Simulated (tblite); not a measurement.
# CHNS (isothiocyanic acid): GFN1-xTB

What is the energy difference between two shapes of CHNS (isothiocyanic acid) at GFN1-xTB? 

The results are computed with tblite 0.8.0.

21 further runs of the same task are left out: 21 set aside as unsound or not needed.

## 1. The molecule

CHNS: 4 atoms, total charge 0, spin state singlet. SMILES: `N=C=S`. The shape was relaxed beforehand at GFN1-xTB.

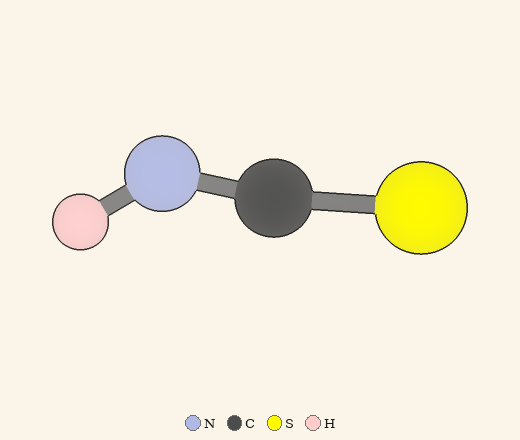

The structure, seen from a chosen angle (nitrogen light blue, carbon dark grey, sulfur yellow, hydrogen pink).

## 2. The harmonic vibrations at GFN1-xTB

The input, geom.xyz:

```xyz
4

N     -0.270418     0.611293    -0.459915
C      0.284030    -0.236447     0.190868
S      1.196503    -1.226062     0.969746
H     -1.210125     0.851206    -0.700699
```

The input, job.py:

```python
"""GFN1-xTB harmonic vibrations"""
import json
import numpy as np
from tblite.interface import Calculator
from tblite.interface import symbols_to_numbers
from ase.data import atomic_masses

symbols = list(map(str, np.loadtxt("geom.xyz", skiprows=2, usecols=0, dtype=str, ndmin=1)))
numbers = np.array(symbols_to_numbers(symbols))
positions = np.loadtxt("geom.xyz", skiprows=2, usecols=(1, 2, 3), ndmin=2) / 0.52917721

calc = Calculator("GFN1-xTB", numbers, positions, charge=0, uhf=0)
calc.set("verbosity", 0)
calc.set("accuracy", 0.01)
result = calc.singlepoint()
h = 0.005  # bohr
n = positions.size
H, D = np.zeros((n, n)), np.zeros((n, 3))
for a in range(n):
    g, d = [], []
    for sign in (1, -1):
        x = positions.ravel().copy()
        x[a] += sign * h
        calc.update(x.reshape(-1, 3))
        y = calc.singlepoint()
        g.append(y.get('gradient').ravel())
        d.append(y.get('dipole'))
    H[a], D[a] = (g[0] - g[1]) / (2 * h), (d[0] - d[1]) / (2 * h)
mass = np.repeat(atomic_masses[numbers], 3)
H = (H + H.T) / 2 / np.sqrt(np.outer(mass, mass))
# project out translations and rotations
com = positions - atomic_masses[numbers] @ positions / atomic_masses[numbers].sum()
T = [np.tile(v, len(numbers)) for v in np.eye(3)] + [np.cross(com, v).ravel() for v in np.eye(3)]
U, sv, _ = np.linalg.svd((np.array(T) * np.sqrt(mass)).T)
Q = U[:, (sv > 1e-3 * sv.max()).sum():]
w, V = np.linalg.eigh(Q.T @ H @ Q)
freq = np.sign(w) * np.sqrt(np.abs(w)) * 5140.487
inten = (((Q @ V).T / np.sqrt(mass)) @ D) ** 2
inten = inten.sum(axis=1) * 974.88
print(f"E = {result.get('energy'):.8f} Eh, max gradient {np.abs(result.get('gradient')).max():.2e} Eh/bohr")
print("mode   frequency/cm^-1   IR/(km/mol)")
for i, (v, s) in enumerate(zip(freq, inten), 1):
    print(f"{i:4d} {v:14.2f} {s:14.3f}")
zpe = freq[freq > 0].sum() / 2 / 219474.63
print(f"imaginary modes: {(freq < -10).sum()}, zero-point energy {zpe:.6f} Eh = {zpe * 2625.4996:.4f} kJ/mol")
out = {k: np.asarray(result.get(k)).tolist() for k in ("energy", "gradient", "charges", "dipole", "orbital-energies", "orbital-occupations")}
out.update(symbols=symbols, positions=(positions * 0.529177210903).tolist(), frequencies=freq.tolist(), intensities=inten.tolist(), zpe=zpe)
json.dump(out, open("results.json", "w"))
```

The run is started by

```
$ python job.py
```

Standard output:

```text
E = -9.50362766 Eh, max gradient 2.70e-05 Eh/bohr
mode   frequency/cm^-1   IR/(km/mol)
   1         385.42         28.180
   2         401.68          3.375
   3         582.88        399.910
   4         952.13          2.682
   5        2129.67        671.477
   6        3604.50         88.571
imaginary modes: 0, zero-point energy 0.018354 Eh = 48.1872 kJ/mol
```

Run time: 0.14 s. Hardware: 1 thread of Intel Xeon 6975P-C (Granite Rapids), shared host.

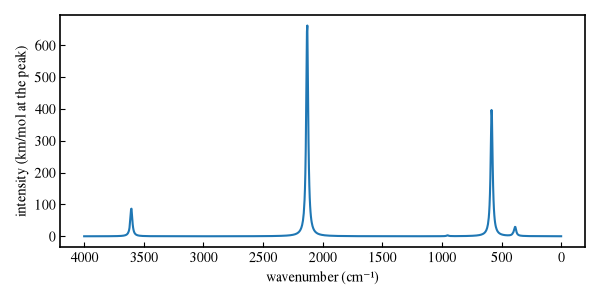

Harmonic infrared spectrum, unscaled, lines broadened by 10 cm⁻¹.

## 3. The distorted shape: energy and gradient at GFN1-xTB

The input, geom.xyz:

```xyz
4

N     -0.104708     0.608537    -0.445947
C      0.451612    -0.232303     0.200003
S      1.308242    -1.263303     1.004653
H     -1.219070     0.808720    -0.670740
```

The input, job.py:

```python
# GFN1-xTB energy and gradient with ASE
import json
import numpy as np
from ase.io import read
from tblite.ase import TBLite
from ase.units import kcal, mol as mol_
from ase.units import Debye

mol = read("geom.xyz")
start = mol.get_positions()

mol.calc = TBLite(method="GFN1-xTB", accuracy=0.1, spin_polarization=1.0, verbosity=0)
print(f"E: {mol.get_potential_energy() / (kcal / mol_):.6f} kcal/mol")
print(f"Dipole: {np.linalg.norm(mol.get_dipole_moment()) / Debye:.4f} D")
print("Charges:", np.round(mol.get_charges(), 4))
print("Forces (eV/angstrom):")
for a, F in zip(mol, mol.get_forces()):
    print(f"{a.symbol:<2} {F[0]:11.6f} {F[1]:11.6f} {F[2]:11.6f}")
json.dump(dict(energy=mol.get_potential_energy(), forces=mol.get_forces().tolist(), dipole=mol.get_dipole_moment().tolist(), charges=mol.get_charges().tolist(),
               symbols=mol.get_chemical_symbols(), start=start.tolist(), final=mol.positions.tolist()), open("results.json", "w"))
```

The run is started by

```
$ python job.py
```

Standard output:

```text
E: -5954.853379 kcal/mol
Dipole: 2.1815 D
Charges: [-0.3882  0.3082 -0.1693  0.2493]
Forces (eV/angstrom):
N    -4.054519    1.329341   -1.250827
C     0.285923   -0.909909    0.676143
S    -0.133767    0.328398   -0.246238
H     3.902362   -0.747830    0.820922
```

It took 0.42 s on 1 thread of Intel Xeon 6975P-C (Granite Rapids), shared host; peak memory 0.091 GiB.

## 4. Summary of results

At GFN1-xTB:

| quantity | value |
| --- | --- |
| first shape: total energy | -9.50363 Eh |
| first shape: dipole moment | 2.11 D |
| first shape: HOMO energy | -11.39 eV |
| first shape: LUMO energy | -7.22 eV |
| first shape: HOMO–LUMO gap | 4.16 eV |
| first shape: largest force on an atom | 0.001 eV/Å |
| first shape: lowest harmonic wavenumber | 385 cm⁻¹ |
| first shape: highest harmonic wavenumber | 3604 cm⁻¹ |
| first shape: zero-point energy | 48.2 kJ/mol |
| distorted shape: total energy | -9.48966 Eh |
| distorted shape: dipole moment | 2.18 D |
| distorted shape: largest force on an atom | 4.446 eV/Å |
| energy change with the atoms displaced | 0.380 eV |

What this shows: With the atoms displaced the energy rises by 0.38 eV (8.8 kcal/mol). All 6 modes (first shape) are real, so the shape is a minimum at this level.
